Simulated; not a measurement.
**C2H7B: a changed input and its effect**

System: C2H7B, SMILES CBC.
Method of the first run: RHF-CCSD(T), frozen core/def2-TZVPP.

The geometry: displaced from a GFN2-xTB structure. Text and figures count atoms from 1; the logs count them from 0 in places.

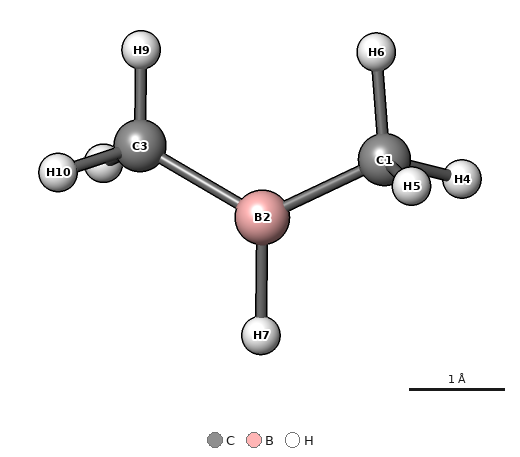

The input geometry (ball-and-stick view, seen at a tilt; atoms are numbered from 1 in the order of the input). Bond lengths as drawn: B–C 1.49 to 1.53 Å, B–H 1.26 Å and C–H 1.01 to 1.14 Å.

## Input file, the first run
```yaml
crystal:
  periodic: [false, false, false]
  atoms:
    - {symbol: C, position_ang: [-0.926700, 0.789100, -0.619300]}
    - {symbol: B, position_ang: [0.103100, -0.268800, -0.452400]}
    - {symbol: C, position_ang: [0.854300, -0.607000, 0.841400]}
    - {symbol: H, position_ang: [-1.880900, 0.423500, -0.913800]}
    - {symbol: H, position_ang: [-0.647100, 1.529700, -1.296000]}
    - {symbol: H, position_ang: [-1.086400, 1.356800, 0.352400]}
    - {symbol: H, position_ang: [0.298200, -1.053000, -1.421500]}
    - {symbol: H, position_ang: [0.726800, -1.674800, 1.197700]}
    - {symbol: H, position_ang: [0.643800, -0.059700, 1.664700]}
    - {symbol: H, position_ang: [1.892900, -0.608500, 0.792500]}
basis:
  gaussian: {orbitals: def2-TZVPP}
correlation: {method: ccsd_t}
output: {forces: true}
```

Hardware: 4 CPU threads, shared host.

## Output (the first run)
```
Functional definition: HF
  exchange = exact_x
  correlation = 0
1083 factors; integrals over basis functions are off by at most 1.3e-3 eV
mean field evaluation 1: about -2840.6672 eV, gradient 3.6e1 eV
mean field evaluation 2: about -2840.6686 eV, gradient 3.6e1 eV
mean field evaluation 4: about -2843.9036 eV, gradient 2.7e0 eV
mean field evaluation 8: about -2843.9406 eV, gradient 9.0e-2 eV
mean field evaluation 16: about -2843.9396 eV, gradient 3.8e-1 eV
mean field -2843.94067904 eV, -104.5128922624 hartree, gradient 2.5e-6 eV, S^2 0.000000; 0 other end points of the search recorded, 0 dependent functions left out
3 core orbitals not correlated: weight in the atoms' cores, before any rotation towards them, 1.000 or more for the frozen orbitals, at most 0.000 for the correlated occupied ones
reference -2843.94067904 eV, -104.5128922624 hartree; 9, 9 occupied and 179, 179 virtual orbitals, 1083 factors
second order -12.60603852 eV of doubles, -0.00000000 eV of singles
cycle   1  -13.38807880 eV  change   -7.8e-1 eV  update   6.7e-2
cycle   2  -13.70550586 eV  change   -3.2e-1 eV  update   1.9e-2
cycle   3  -13.74246075 eV  change   -3.7e-2 eV  update   7.0e-3
cycle   4  -13.73938005 eV  change    3.1e-3 eV  update   1.8e-3
cycle   5  -13.73890923 eV  change    4.7e-4 eV  update   6.5e-4
cycle   6  -13.73880413 eV  change    1.1e-4 eV  update   1.9e-4
cycle   7  -13.73877363 eV  change    3.0e-5 eV  update   5.4e-5
cycle   8  -13.73877509 eV  change   -1.5e-6 eV  update   1.9e-5
cycle   9  -13.73877115 eV  change    3.9e-6 eV  update   6.9e-6
perturbative correction -0.47260954 eV, -0.0173680801 hartree
the calculation of the forces begins
Total energy: -2858.15205972 eV, -105.0351508697 hartree
Atom 0 at    -0.926700     0.789100    -0.619300 Å, force    -1.244986     1.808937     3.054829 eV/Å
Atom 1 at     0.103100    -0.268800    -0.452400 Å, force     1.155701    -2.982926    -1.438222 eV/Å
Atom 2 at     0.854300    -0.607000     0.841400 Å, force    -0.452510    -2.923417    -0.493781 eV/Å
Atom 3 at    -1.880900     0.423500    -0.913800 Å, force    -0.856051    -0.487612    -0.499411 eV/Å
Atom 4 at    -0.647100     1.529700    -1.296000 Å, force     0.539543     1.250658    -1.619520 eV/Å
Atom 5 at    -1.086400     1.356800     0.352400 Å, force     0.030411    -0.567485    -0.918057 eV/Å
Atom 6 at     0.298200    -1.053000    -1.421500 Å, force    -0.020674     0.793257     0.728206 eV/Å
Atom 7 at     0.726800    -1.674800     1.197700 Å, force    -0.366149     0.730709    -0.739277 eV/Å
Atom 8 at     0.643800    -0.059700     1.664700 Å, force    -1.022260     2.154542     2.629688 eV/Å
Atom 9 at     1.892900    -0.608500     0.792500 Å, force     2.236976     0.223338    -0.704455 eV/Å
Dipole moment:    -0.008344     0.090671     0.092052 e Å
```

The input of the second run differs as follows (lines with − go, lines with + come):
```diff
-correlation: {method: ccsd_t}
+hamiltonian: {xc: r2scan, dispersion: d4}
```

How does the second run compare with the first run?

The total energies belong to different models, so their difference says nothing on which is more stable or more accurate. The largest force goes from 3.762 to 3.558 eV/Å. The dipole moment goes from 0.62 to 0.70 D.

## Output (the second run)
```
Functional definition: r2SCAN
  parameter k0 = 0.174
  parameter k1 = 0.065
  parameter a1 = 4.9479
  exchange = r2scan_x(k0 = k0, k1 = k1, a1 = a1)
  correlation = r2scan_c
942 factors; their error is unknown
mean field evaluation 1: about -2850.0016 eV, gradient 7.6e1 eV
mean field evaluation 2: about -2843.0285 eV, gradient 8.7e1 eV
mean field evaluation 4: about -2863.0675 eV, gradient 3.5e0 eV
mean field evaluation 8: about -2863.1117 eV, gradient 2.7e-2 eV
mean field evaluation 16: about -2863.0886 eV, gradient 1.7e-4 eV
mean field -2863.08855010 eV, -105.2165635452 hartree, gradient 4.6e-5 eV, S^2 0.000000; 0 other end points of the search recorded, 0 dependent functions left out
the calculation of the forces begins
reference -2863.08856200 eV, -105.2165639824 hartree; 12, 12 occupied and 179, 179 virtual orbitals, 942 factors
Total energy: -2863.11901138 eV, -105.2176829765 hartree
Atom 0 at    -0.926700     0.789100    -0.619300 Å, force    -0.935575     1.481970     3.096383 eV/Å
Atom 1 at     0.103100    -0.268800    -0.452400 Å, force     1.032335    -2.730422    -1.186627 eV/Å
Atom 2 at     0.854300    -0.607000     0.841400 Å, force    -0.647147    -2.808775    -0.786301 eV/Å
Atom 3 at    -1.880900     0.423500    -0.913800 Å, force    -0.856962    -0.450293    -0.518843 eV/Å
Atom 4 at    -0.647100     1.529700    -1.296000 Å, force     0.496347     1.248608    -1.611806 eV/Å
Atom 5 at    -1.086400     1.356800     0.352400 Å, force     0.014626    -0.536529    -0.909155 eV/Å
Atom 6 at     0.298200    -1.053000    -1.421500 Å, force    -0.011421     0.746176     0.675979 eV/Å
Atom 7 at     0.726800    -1.674800     1.197700 Å, force    -0.312550     0.736708    -0.726244 eV/Å
Atom 8 at     0.643800    -0.059700     1.664700 Å, force    -0.996952     2.132613     2.631595 eV/Å
Atom 9 at     1.892900    -0.608500     0.792500 Å, force     2.217298     0.179944    -0.664981 eV/Å
Dipole moment:    -0.010052     0.096600     0.107468 e Å
```

## The two runs side by side

| quantity | the first run | the second run |
| --- | --- | --- |
| outcome | converged | converged |
| total energy (hartree) | −105.035151 | −105.217683 |
| dipole moment (D) | 0.62 | 0.70 |
| largest force (eV/Å) | 3.762 | 3.558 |
| basis functions | 191 | 191 |
| wall time (shared host) | 75 s | 1.4 s |
